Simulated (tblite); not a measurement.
## Run report: C4H10F2OSi2, geometry relaxation (part 1 of 3)

C4H10F2OSi2, computed with GFN2-xTB geometry optimisation, gas phase (tblite 0.8.0).

It belongs to a series of runs on one base structure; here: H on Si replaced by F.

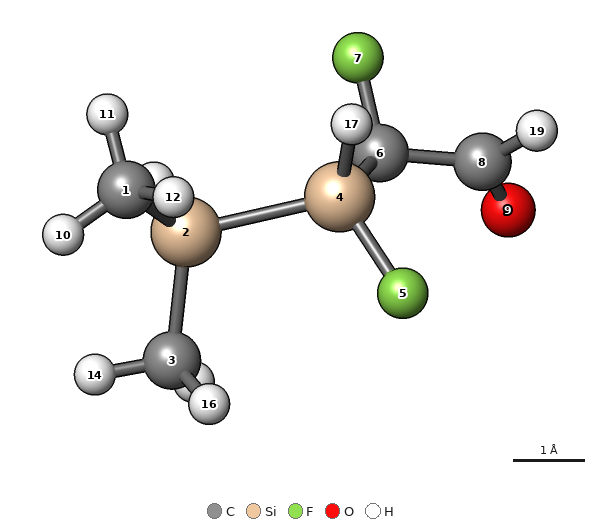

The starting structure (ball-and-stick view, seen at a tilt; atoms are numbered from 1 in the order of the input).

**Input**
```
{"job": {"kind": "relax", "xc": "GFN2-xTB", "basis": "xTB"}, "charge": 0, "multiplicity": 1}
C     -2.277300     1.522500    -0.396400
Si    -1.167700     0.046700    -0.580800
C     -1.915400    -1.514900     0.096200
Si     0.746000     0.503000     0.508900
F      0.774400    -0.256900     2.032700
C      2.138600    -0.113200    -0.549200
F      2.453400     0.836800    -1.523800
C      3.394500    -0.390700     0.190400
O      3.837100    -1.552800     0.143000
H     -3.321600     1.148100    -0.475700
H     -2.033800     2.248700    -1.205800
H     -2.132300     2.004600     0.599700
H     -0.788800    -0.178800    -1.963500
H     -2.939400    -1.577500    -0.350400
H     -1.358000    -2.408800    -0.204600
H     -2.036000    -1.490300     1.217300
H      0.852700     1.952700     0.718700
H      1.807000    -1.081200    -1.017800
H      3.956800     0.311300     0.768700
```

The first line tells a small driver script what to run in tblite; the rest is the geometry in Å.

Machine: 1 CPU thread, shared host.

Launched with:
```bash
OMP_NUM_THREADS=1 python <driver script> task.json out
```

**Output**
```
step      E/eV     max force
  0    -833.56539    4.261
  1    -833.81933    5.099
  2    -834.00943    0.964
  3    -834.07253    0.805
  4    -834.19292    0.609
  5    -834.22188    0.464
  6    -834.26589    0.421
  7    -834.29493    0.449
  8    -834.32658    0.464
  9    -834.34724    0.438
 10    -834.36256    0.329
 11    -834.37549    0.327
 12    -834.38919    0.378
 13    -834.40288    0.310
 14    -834.41445    0.334
 15    -834.42408    0.324
 16    -834.43342    0.229
 17    -834.44329    0.243
 18    -834.45357    0.287
 19    -834.46389    0.273
 20    -834.47436    0.274
 21    -834.48411    0.255
 22    -834.49184    0.212
 23    -834.49817    0.216
 24    -834.50433    0.188
 25    -834.51019    0.201
 26    -834.51138    0.524
 27    -834.51601    0.194
 28    -834.51756    0.125
 29    -834.52115    0.150
 30    -834.52284    0.149
 31    -834.52557    0.163
 32    -834.52752    0.135
 33    -834.52998    0.132
 34    -834.53225    0.122
 35    -834.53402    0.084
 36    -834.53517    0.098
 37    -834.53622    0.085
 38    -834.53732    0.124
 39    -834.53833    0.117
 40    -834.53901    0.065
 41    -834.53940    0.044
 42    -834.53971    0.054
 43    -834.54006    0.066
 44    -834.54044    0.075
 45    -834.54085    0.074
 46    -834.54127    0.049
 47    -834.54173    0.067
 48    -834.54229    0.075
 49    -834.54302    0.077
 50    -834.54338    0.058
 51    -834.54363    0.029
 52    -834.54375    0.028
 53    -834.54388    0.032
 54    -834.54409    0.039
 55    -834.54440    0.048
 56    -834.54477    0.056
 57    -834.54515    0.060
 58    -834.54552    0.055
 59    -834.54590    0.045
 60    -834.54624    0.038
 61    -834.54650    0.034
 62    -834.54671    0.035
 63    -834.54698    0.039
 64    -834.54742    0.055
 65    -834.54793    0.056
 66    -834.54832    0.042
 67    -834.54857    0.044
 68    -834.54882    0.044
 69    -834.54915    0.065
 70    -834.54961    0.070
 71    -834.55014    0.052
 72    -834.55061    0.059
 73    -834.55084    0.060
 74    -834.55132    0.049
 75    -834.55168    0.038
 76    -834.55182    0.027
 77    -834.55189    0.025
 78    -834.55195    0.018
 79    -834.55207    0.017
 80    -834.55213    0.020
 81    -834.55221    0.020
 82    -834.55226    0.017
 83    -834.55233    0.017
 84    -834.55240    0.020
 85    -834.55248    0.027
 86    -834.55257    0.032
 87    -834.55269    0.028
 88    -834.55284    0.027
 89    -834.55300    0.026
 90    -834.55314    0.024
 91    -834.55324    0.024
 92    -834.55335    0.027
 93    -834.55352    0.041
 94    -834.55378    0.047
 95    -834.55406    0.037
 96    -834.55425    0.021
 97    -834.55434    0.031
 98    -834.55440    0.020
 99    -834.55446    0.018
100    -834.55461    0.028
101    -834.55468    0.026
102    -834.55477    0.022
103    -834.55488    0.020
104    -834.55504    0.022
105    -834.55519    0.025
106    -834.55527    0.025
107    -834.55532    0.029
108    -834.55537    0.019
109    -834.55542    0.019
110    -834.55547    0.016
111    -834.55565    0.016
112    -834.55579    0.022
113    -834.55598    0.024
114    -834.55610    0.019
115    -834.55619    0.020
116    -834.55628    0.022
117    -834.55643    0.035
118    -834.55667    0.045
119    -834.55694    0.044
120    -834.55717    0.052
121    -834.55736    0.065
122    -834.55760    0.045
123    -834.55794    0.083
124    -834.55837    0.053
125    -834.55874    0.059
126    -834.55901    0.034
127    -834.55925    0.043
128    -834.55978    0.058
129    -834.56058    0.079
130    -834.56138    0.050
131    -834.56007    0.407
132    -834.56206    0.057
133    -834.56235    0.053
134    -834.56207    0.330
135    -834.56327    0.048
136    -834.56361    0.032
137    -834.56300    0.313
138    -834.56443    0.030
139    -834.56478    0.033
140    -834.56464    0.228
141    -834.56549    0.087
142    -834.56543    0.140
143    -834.56602    0.037
144    -834.56627    0.056
145    -834.56663    0.080
146    -834.56750    0.054
147    -834.56812    0.070
148    -834.56891    0.048
149    -834.56952    0.066
150    -834.57004    0.043
151    -834.57054    0.048
152    -834.57075    0.041
153    -834.57103    0.036
154    -834.57121    0.062
155    -834.57142    0.030
156    -834.57165    0.044
157    -834.57197    0.041
158    -834.57229    0.050
159    -834.57262    0.061
160    -834.57304    0.053
161    -834.57356    0.058
162    -834.57386    0.065
163    -834.57424    0.053
164    -834.57511    0.098
165    -834.57566    0.043
166    -834.57641    0.054
167    -834.57692    0.044
168    -834.57739    0.056
169    -834.57798    0.048
170    -834.57851    0.079
171    -834.57890    0.044
172    -834.57912    0.097
173    -834.57936    0.037
174    -834.57969    0.032
175    -834.57998    0.038
176    -834.58021    0.024
177    -834.58032    0.025
178    -834.58041    0.035
179    -834.58051    0.041
180    -834.58064    0.055
181    -834.58078    0.050
182    -834.58091    0.045
183    -834.58101    0.022
184    -834.58113    0.022
185    -834.58130    0.037
186    -834.58153    0.039
187    -834.58188    0.062
188    -834.58230    0.052
189    -834.58279    0.043
190    -834.58308    0.111
191    -834.58347    0.080
192    -834.58381    0.087
193    -834.58433    0.092
194    -834.58461    0.052
195    -834.58479    0.109
196    -834.58492    0.027
197    -834.58500    0.025
198    -834.58512    0.050
199    -834.58529    0.075
200    -834.58551    0.071
201    -834.58573    0.054
202    -834.58595    0.034
203    -834.58615    0.023
204    -834.58638    0.026
205    -834.58660    0.062
206    -834.58651    0.097
207    -834.58700    0.073
208    -834.58727    0.086
209    -834.58793    0.147
210    -834.58853    0.085
211    -834.58823    0.360
212    -834.58995    0.046
213    -834.59089    0.061
214    -834.59066    0.531
215    -834.59294    0.046
216    -834.59423    0.124
217    -834.59398    0.734
218    -834.59699    0.121
219    -834.59881    0.144
220    -834.60179    0.469
221    -834.60539    0.232
222    -834.60892    0.097
223    -834.60913    0.465
224    -834.61293    0.114
225    -834.61464    0.118
226    -834.61798    0.283
227    -834.62080    0.113
228    -834.62292    0.151
229    -834.62495    0.116
230    -834.62653    0.113
231    -834.62796    0.127
232    -834.62903    0.088
233    -834.62992    0.079
234    -834.63077    0.117
235    -834.63155    0.103
236    -834.63246    0.111
237    -834.63364    0.101
238    -834.63463    0.077
239    -834.63528    0.065
240    -834.63589    0.053
241    -834.63644    0.049
242    -834.63692    0.055
243    -834.63724    0.049
244    -834.63751    0.046
245    -834.63773    0.052
246    -834.63801    0.067
247    -834.63835    0.064
248    -834.63867    0.068
249    -834.63896    0.049
250    -834.63921    0.047
251    -834.63949    0.035
252    -834.63978    0.033
253    -834.64002    0.033
254    -834.64023    0.040
255    -834.64044    0.046
256    -834.64066    0.043
257    -834.64084    0.034
258    -834.64095    0.029
259    -834.64104    0.029
260    -834.64112    0.022
261    -834.64121    0.023
262    -834.64126    0.022
263    -834.64132    0.031
264    -834.64137    0.031
265    -834.64143    0.020
266    -834.64150    0.021
267    -834.64158    0.017
268    -834.64164    0.019
269    -834.64169    0.026
270    -834.64173    0.014
271    -834.64177    0.014
272    -834.64181    0.015
273    -834.64184    0.012
274    -834.64188    0.015
275    -834.64192    0.016
276    -834.64196    0.015
277    -834.64199    0.014
278    -834.64202    0.014
279    -834.64204    0.010
```

**Trajectory as extended XYZ (Å, eV, eV/Å), 25 of the 280 frames kept, from step=0 to step=279**
```
19
Properties=species:S:1:pos:R:3:forces:R:3 step=0 energy=-833.56539
C    -2.2773    1.5225   -0.3964   -0.7040   0.7170   0.1110
Si   -1.1677    0.0467   -0.5808    0.6420  -0.3300  -0.1720
C    -1.9154   -1.5149    0.0962   -1.3760  -0.6440   0.6160
Si    0.7460    0.5030    0.5089   -0.8780   0.4360   2.3730
F     0.7744   -0.2569    2.0327    0.2650   0.8510  -1.5560
C     2.1386   -0.1132   -0.5492    1.1710  -0.3980  -0.5610
F     2.4534    0.8368   -1.5238   -0.5600  -0.2230   0.0790
C     3.3945   -0.3907    0.1904    1.0060  -4.1030  -0.5530
O     3.8371   -1.5528    0.1430   -0.7010   2.1440   0.4620
H    -3.3216    1.1481   -0.4757    0.5940   0.8050  -0.0260
H    -2.0338    2.2487   -1.2058   -0.5680  -0.3850   0.7840
H    -2.1323    2.0046    0.5997   -0.3010  -0.2440  -0.8990
H    -0.7888   -0.1788   -1.9635   -0.1140  -0.0780  -0.5840
H    -2.9394   -1.5775   -0.3504    0.7110  -0.3170   0.5180
H    -1.3580   -2.4088   -0.2046   -0.2600   0.2430   0.2890
H    -2.0360   -1.4903    1.2173    0.1770  -0.1560  -1.2250
H     0.8527    1.9527    0.7187    0.4180  -0.2070   0.3110
H     1.8070   -1.0812   -1.0178    0.5290   0.8640  -0.1330
H     3.9568    0.3113    0.7687   -0.0500   1.0240   0.1660
19
Properties=species:S:1:pos:R:3:forces:R:3 step=12 energy=-834.38919
C    -2.3367    1.5343   -0.4261   -0.0160  -0.0310   0.0250
Si   -1.1915    0.0269   -0.6227    0.1260  -0.0390  -0.1590
C    -1.9846   -1.5593    0.0747   -0.1010   0.0290   0.0580
Si    0.7512    0.5569    0.5453    0.0010  -0.2100  -0.1380
F     0.9078   -0.1607    1.9853   -0.0230  -0.1260   0.1040
C     2.1964   -0.1657   -0.5538    0.2180   0.0280   0.0360
F     2.4267    0.8950   -1.4331    0.0320  -0.1470  -0.0300
C     3.4539   -0.4862    0.1895   -0.1430  -0.0810   0.0210
O     3.8811   -1.5984    0.3546   -0.1780   0.1380   0.0730
H    -3.3856    1.2692   -0.5089   -0.0180   0.0060  -0.0530
H    -2.1257    2.2944   -1.1730   -0.0170  -0.0270   0.0260
H    -2.1904    1.9865    0.5513   -0.0700   0.0530   0.0130
H    -0.8752   -0.2001   -2.0603   -0.1010   0.0340   0.1790
H    -2.9916   -1.7177   -0.2994   -0.0320   0.0580  -0.0600
H    -1.4171   -2.4518   -0.1657    0.1050   0.0090  -0.0130
H    -2.0537   -1.5002    1.1568    0.0030  -0.0220   0.0630
H     1.0982    1.9265    0.9060    0.1150  -0.0060  -0.0340
H     1.8731   -1.0338   -1.1557    0.1600   0.3290   0.0960
H     3.9540    0.3931    0.6430   -0.0620   0.0070  -0.2080
19
Properties=species:S:1:pos:R:3:forces:R:3 step=23 energy=-834.49817
C    -2.3698    1.5310   -0.4149   -0.0270   0.0610  -0.0030
Si   -1.2006    0.0401   -0.5910   -0.0530  -0.0100   0.0670
C    -2.0021   -1.5432    0.0988   -0.0210  -0.0970   0.0340
Si    0.7867    0.4808    0.5393    0.1630   0.0440  -0.0960
F     0.8972   -0.2959    1.9594    0.0050   0.0390  -0.2120
C     2.2592   -0.1338   -0.6108   -0.0350   0.0170   0.0750
F     2.5191    0.9474   -1.4437   -0.0760  -0.0770   0.0110
C     3.4471   -0.4560    0.2038   -0.0430  -0.0080   0.0970
O     3.7064   -1.5501    0.6313   -0.0060   0.0790   0.0290
H    -3.4087    1.2554   -0.5671    0.0010  -0.0550  -0.0140
H    -2.1321    2.2868   -1.1564    0.0210   0.0560   0.0000
H    -2.3019    2.0033    0.5611    0.0130  -0.0310   0.0280
H    -0.9802   -0.1915   -2.0344    0.0510   0.0120   0.0100
H    -2.9939   -1.7062   -0.3120   -0.0240   0.0210  -0.0470
H    -1.4034   -2.4144   -0.1494    0.0200  -0.0440  -0.0060
H    -2.1032   -1.5285    1.1796    0.0250   0.0850   0.0430
H     1.2662    1.8176    0.8968   -0.0960  -0.0550   0.0760
H     1.9534   -0.9729   -1.2425    0.0720   0.0780  -0.0080
H     4.0508    0.4394    0.4598    0.0110  -0.1140  -0.0840
19
Properties=species:S:1:pos:R:3:forces:R:3 step=35 energy=-834.53402
C    -2.3864    1.5338   -0.4035    0.0070  -0.0200  -0.0260
Si   -1.2146    0.0440   -0.5901    0.0570  -0.0070   0.0510
C    -2.0089   -1.5411    0.1158    0.0030   0.0110  -0.0030
Si    0.7984    0.4929    0.4837   -0.0640   0.0020   0.0030
F     0.8977   -0.4015    1.8251    0.0030   0.0010   0.0250
C     2.2849   -0.1123   -0.6282   -0.0030   0.0310  -0.0150
F     2.5784    0.9424   -1.4764    0.0050   0.0300  -0.0640
C     3.4441   -0.4385    0.2229    0.0360  -0.0280  -0.0140
O     3.5968   -1.4902    0.7837    0.0590   0.0110   0.0590
H    -3.4129    1.2436   -0.6053   -0.0230   0.0180   0.0100
H    -2.1291    2.3156   -1.1114    0.0120   0.0220   0.0040
H    -2.3556    1.9744    0.5897   -0.0050  -0.0620   0.0010
H    -0.9692   -0.1819   -2.0288   -0.0340  -0.0100  -0.0480
H    -2.9954   -1.7057   -0.3097   -0.0050  -0.0140   0.0100
H    -1.4077   -2.4196   -0.1029    0.0130   0.0210  -0.0200
H    -2.1189   -1.4962    1.1958   -0.0070   0.0590   0.0020
H     1.2274    1.8069    0.9658   -0.0110  -0.0620  -0.0080
H     2.0117   -0.9636   -1.2561   -0.0620   0.0240   0.0020
H     4.1496    0.4064    0.3377    0.0200  -0.0290   0.0320
19
Properties=species:S:1:pos:R:3:forces:R:3 step=46 energy=-834.54127
C    -2.3913    1.5244   -0.4053    0.0170   0.0040  -0.0150
Si   -1.2152    0.0429   -0.6132    0.0210  -0.0050  -0.0440
C    -2.0117   -1.5265    0.1170    0.0150  -0.0040   0.0160
Si    0.7933    0.4834    0.4737    0.0160  -0.0110   0.0030
F     0.8944   -0.4324    1.8013   -0.0200   0.0050  -0.0060
C     2.2986   -0.1027   -0.6301   -0.0160   0.0120  -0.0060
F     2.5998    0.9381   -1.4936   -0.0110   0.0100   0.0050
C     3.4594   -0.4330    0.2236   -0.0420  -0.0030   0.0200
O     3.5831   -1.4614    0.8332    0.0370   0.0160  -0.0190
H    -3.4169    1.2483   -0.6330    0.0130   0.0060   0.0250
H    -2.1216    2.3340   -1.0763    0.0170   0.0250   0.0140
H    -2.3676    1.9179    0.6078   -0.0440  -0.0180  -0.0130
H    -0.9960   -0.1892   -2.0585   -0.0090   0.0050   0.0210
H    -2.9974   -1.7095   -0.3031    0.0200  -0.0030   0.0100
H    -1.4012   -2.4034   -0.0772   -0.0030  -0.0200  -0.0130
H    -2.1196   -1.4483    1.1953   -0.0260   0.0220   0.0110
H     1.2058    1.7856    0.9923   -0.0020   0.0000  -0.0070
H     2.0005   -0.9516   -1.2510    0.0420  -0.0130   0.0170
H     4.1936    0.3927    0.3049   -0.0260  -0.0300  -0.0170
```

Time and hardware: the GFN2-xTB geometry optimisation behind this (19 atoms in its input) took 4.4 s on one thread of Arm Neoverse N1, with a peak memory of 0.18 GiB. The machine was shared with other jobs, which can slow a run.
